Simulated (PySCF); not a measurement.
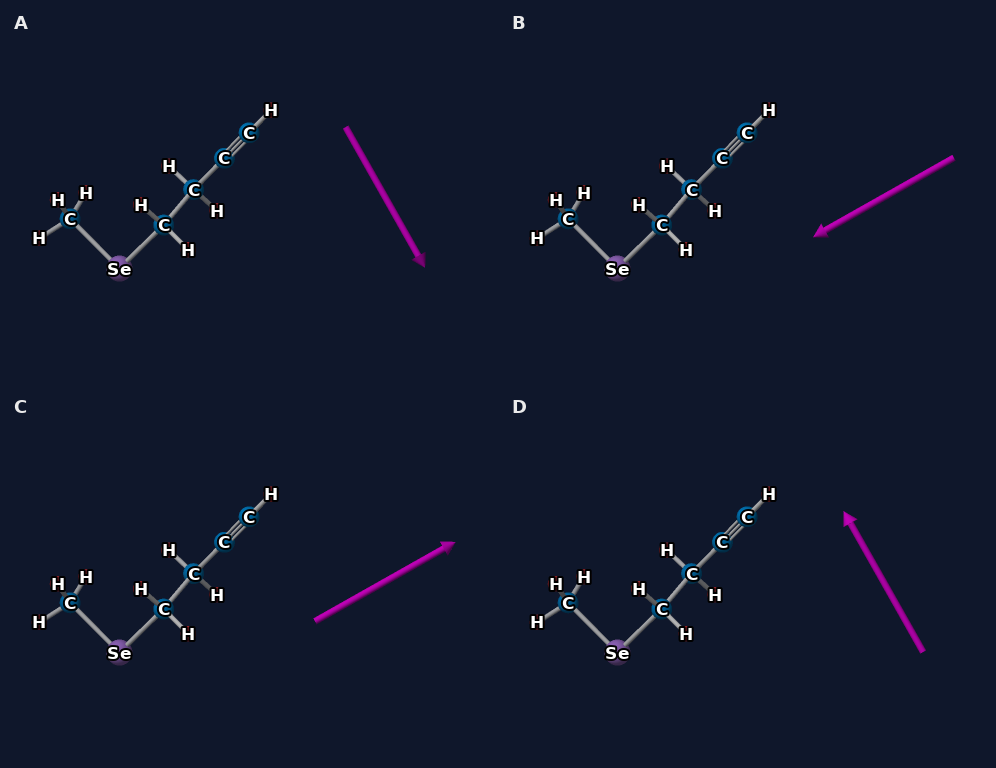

The same molecule four times, each with an arrow. Computed geometry: GFN2-xTB optimisation. No frequency run is at hand to confirm it as a minimum. Method: B3LYP/pcJ-1 (pcSseg-1 on Se), gas phase (PySCF 2.14.0).

**Which arrow points along the dipole moment, from the negative to the positive end?**

D. The dipole moment is 1.13 D.

The geometry is semi-empirical. Around Se such bond lengths and angles can be off by a tenth of an ångström or more and by several degrees, and values that hang on the shape move with them.

Time and hardware: the PySCF run behind this (14 atoms in its input) needed 59 s on one thread (processor not recorded).
